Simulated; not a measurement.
## Electronic structure of CHCaFO in real space

```yaml
atoms:
  - { symbol: C, position_ang: [0.2808, 1.6027, 1.4968] }
  - { symbol: Ca, position_ang: [-0.0594, -0.4491, -0.4071] }
  - { symbol: F, position_ang: [1.7498, -0.1416, -1.1365] }
  - { symbol: O, position_ang: [0.5638, 2.4414, 2.1905] }
  - { symbol: H, position_ang: [-1.7305, -1.6088, -0.6224] }
```

Geometry: B3LYP-D3(BJ)/def2-SVP.

Method: isolated molecule in a Gaussian basis; Kohn-Sham density functional theory, functional PBE0.

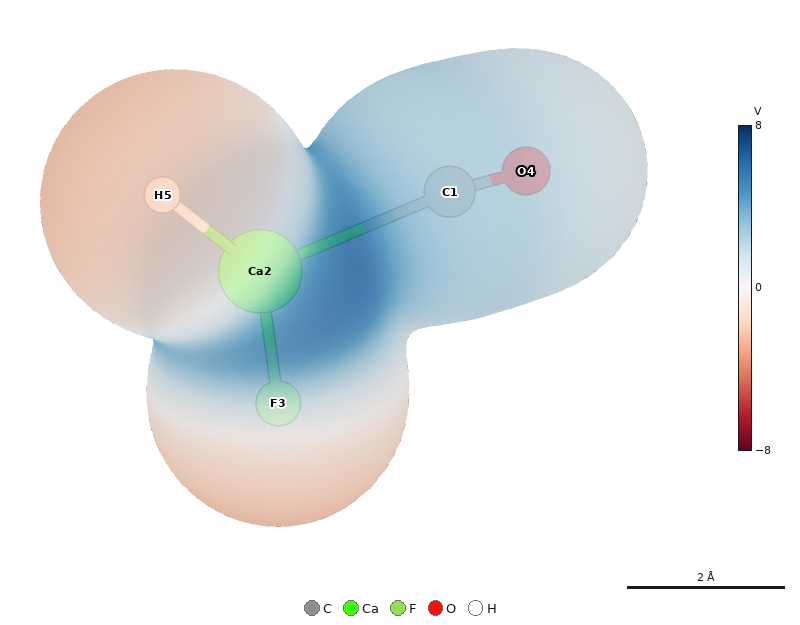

Figure 1. The electrostatic potential painted on the density surface at 0.002 e/bohr³, seen at a tilt; red is negative and blue positive.

Question: Where is the surface potential most negative and most positive?

Answer: The most negative region (about −2.2 V) lies over F3, the most positive (about +6.2 V) over Ca2.

Question: What dipole moment does the calculation give?

Answer: Its dipole moment is 5.29 D.

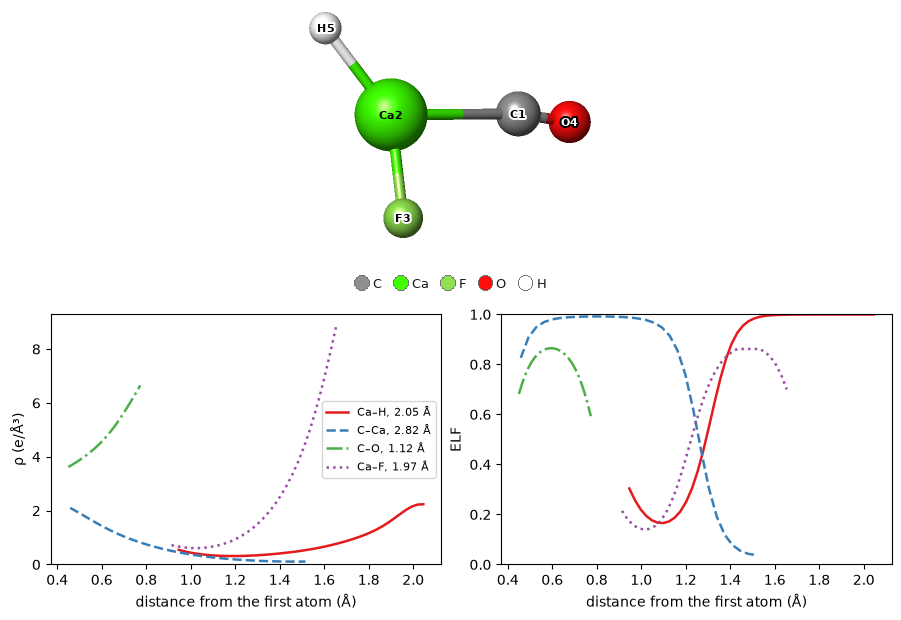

Figure 2. Electron density and electron localisation function along straight lines between neighbouring atoms. The curves leave out the atomic cores. The structure is drawn too.

Question: Compare the contacts.

Answer: Ca–H (2.05 Å): ρ is about 0.41 e/Å³ halfway; the ELF climbs to about 1 towards the hydrogen.
C–Ca (2.82 Å): the density is about 0.11 e/Å³ at the midpoint; the ELF peaks at about 1 in the valence shell of C, 0.8 Å from its nucleus, and is about 0.10 at the midpoint.
C–O (1.12 Å): ρ is about 4.3 e/Å³ halfway; the ELF peaks at about 0.85 between the atoms; a short, multiple covalent bond.
Ca–F (1.97 Å): ρ is about 0.62 e/Å³ halfway; the ELF peaks at about 0.85 in the valence shell of F, 0.5 Å from its nucleus, and drops to about 0.15 between the two atoms: a closed-shell, largely ionic contact.

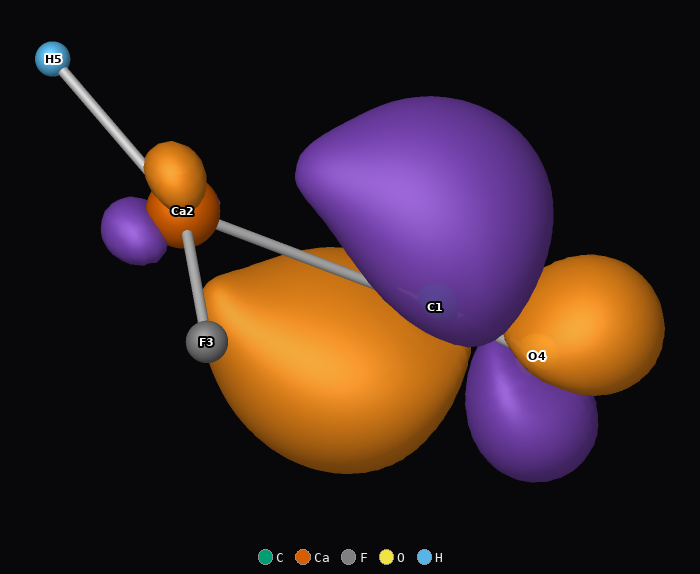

Figure 3. The LUMO at ±0.1 Å⁻³ᐟ² (orange and purple are the two phases), seen at an oblique angle.

Question: What is the character of this orbital?

Answer: It lies mainly on C1 (about 55 %), O4 (about 25 %) and Ca2 (about 15 %); it changes sign across the molecular plane (π type); π-antibonding (a node) across C1–O4. Its energy is −2.70 eV.

Timing: the run behind this (5 atoms in its input) took 4.8 s (wall time) on one thread of Arm Neoverse V2. The command was `dft run input.yaml --threads 1 --pin off --max-ram 2610MiB --events-out events.jsonl --progress --plain --runs-dir runs`. The host was shared with other jobs. The program was a development build.
